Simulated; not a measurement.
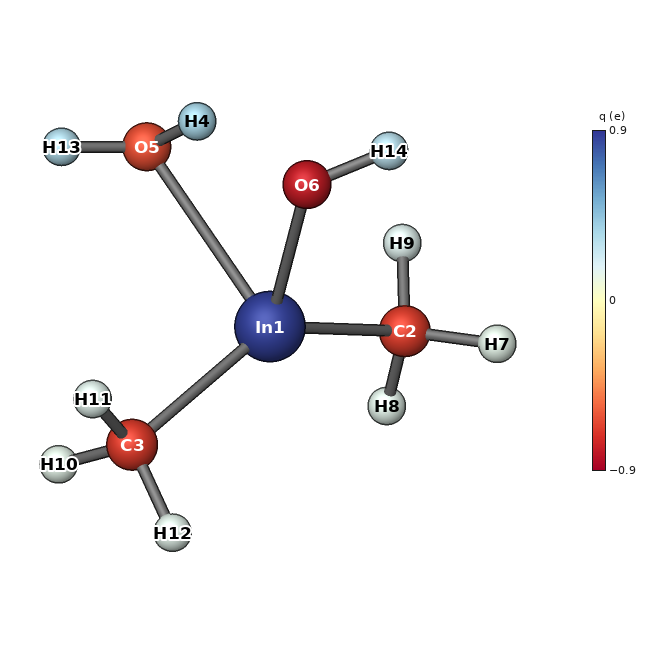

Atoms are coloured by their Mulliken charges. Computed geometry: PBE0-D4/def2-TZVP optimisation. Properties computed with RKS PBE0-D4/def2-TZVP, core potentials on In.

**Which atom carries the highest charge (most positive or least negative)?**

In1 (0.86 e).

**And the lowest?**

O6 (−0.78 e).

Give the Mulliken charges atom by atom.

```csv
atom,value (e)
In1,0.86
C2,−0.67
C3,−0.68
H4,0.36
O5,−0.62
O6,−0.78
H7,0.14
H8,0.15
H9,0.16
H10,0.14
H11,0.15
H12,0.14
H13,0.34
H14,0.31
```

Mulliken values depend strongly on the basis set and can even reverse the polarity of a bond.

Timing: the PBE0-D4/def2-TZVP vibrational analysis behind this took 2 min of wall time on one NVIDIA H100 GPU, with 4 threads of AMD EPYC 7R13. Shared host and GPU; development build.
